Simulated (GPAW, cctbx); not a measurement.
# Spherical atoms fitted to a bonded crystal: Cr₃GaN

Cr₃GaN in the cubic space group Pm3̄m, with a = 3.836 Å. X-ray intensities were simulated from a density by PBE in GPAW (a 550 eV cutoff and 6 × 6 × 6 k-points), with known thermal motion and noise (60,000 counts for the strongest reflection, and 1.5 % on top), and then refined in cctbx with spherical atoms, as is usual. The goodness of fit tells how far the misfit exceeds the noise, for three ranges of the data; d is the spacing of the reflecting planes.

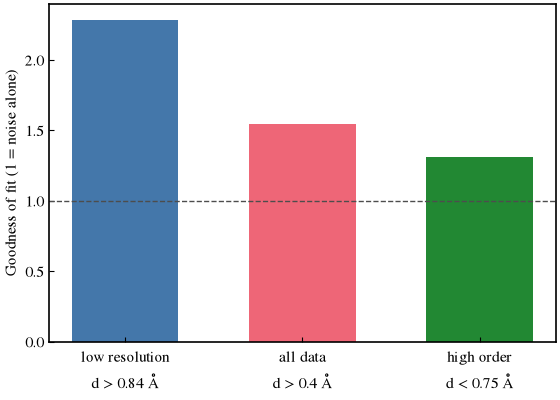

With the low-resolution data alone the goodness of fit is 2.3, with the high-order data 1.3. The shared and shifted outer electrons show at low angles; at high angles the cores do nearly all of the scattering, and they stay spherical. In all three fits the displacement parameters stay within 5 % or three standard uncertainties of the true ones.

The structure is taken as given: this run doesn't tell whether it is the form that the compound takes at room conditions.

Measured cost of the runs behind these results (Cr3GaN), on shared hosts:

| program | run | level | atoms | k-mesh | cutoff | hardware | runs | wall time |
| --- | --- | --- | --- | --- | --- | --- | --- | --- |
| GPAW | SCF and density | PBE, spin-polarised | 5 | 6×6×6 | 550 eV | 4 MPI ranks of Arm Neoverse V1 | 1 | 25 s |
| cctbx | simulated reflections | – | – | – | – | 1 thread of Arm Neoverse V1 | 1 | 0.3 s |
| cctbx | refinement | – | – | – | – | 1 thread of Arm Neoverse V1 | 3 | 0.37 to 0.38 s each |

Each time is that of one step. Some steps read the files of earlier runs, which need not all be listed here.
